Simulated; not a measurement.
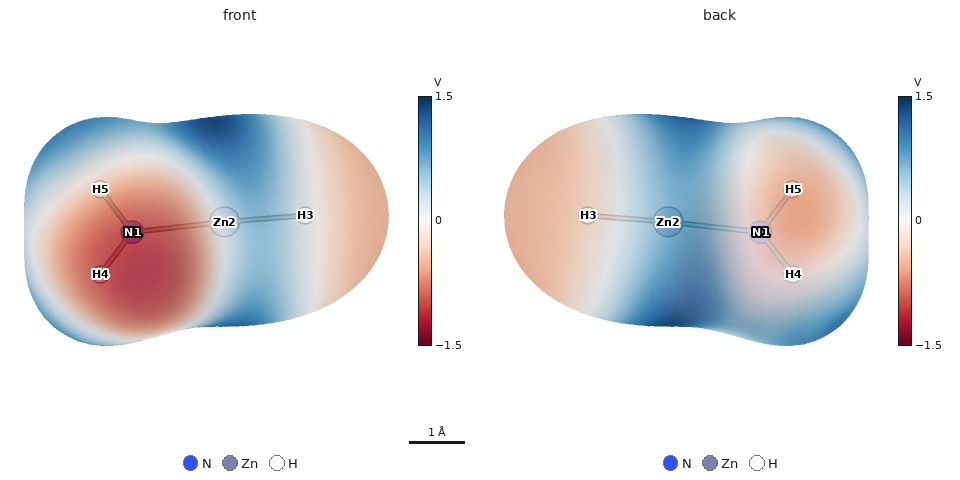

The picture shows: H$_{3}$NZn (SMILES [NH2][ZnH]). The electrostatic potential painted on the density surface at 0.001 e/bohr³, seen from the front and from behind; red is negative and blue positive.

Geometry: B3LYP/6-31G*.

The calculation used isolated molecule in a Gaussian basis; Kohn-Sham density functional theory, functional PBE0.

```yaml
atoms:
  - { symbol: N, position_ang: [-0.8548, -0.7692, 0.1365] }
  - { symbol: Zn, position_ang: [-1.0627, 0.3463, -1.2486] }
  - { symbol: H, position_ang: [-1.1027, 1.3272, -2.4118] }
  - { symbol: H, position_ang: [-0.7977, -1.7750, 0.0263] }
  - { symbol: H, position_ang: [-1.2006, -0.5593, 1.0657] }
```

Question: Where is the surface potential most negative and most positive?

Answer: The most negative region (about −1.2 V, or −28 kcal/mol for a unit charge) lies over N1, the most positive (about +1.4 V, or +32 kcal/mol for a unit charge) over Zn2. N1 is a likely acceptor of a hydrogen bond.

Question: How polar is the molecule by this calculation?

Answer: Its dipole moment is 0.81 D.

The run behind this (5 atoms in its input) took 5.1 s of wall time on one thread of Arm Neoverse N1. Launch command: `dft run input.yaml --threads 1 --pin off --max-ram 2610MiB --events-out events.jsonl --progress --plain --runs-dir runs`. The host was shared with other jobs. The program was a development build.
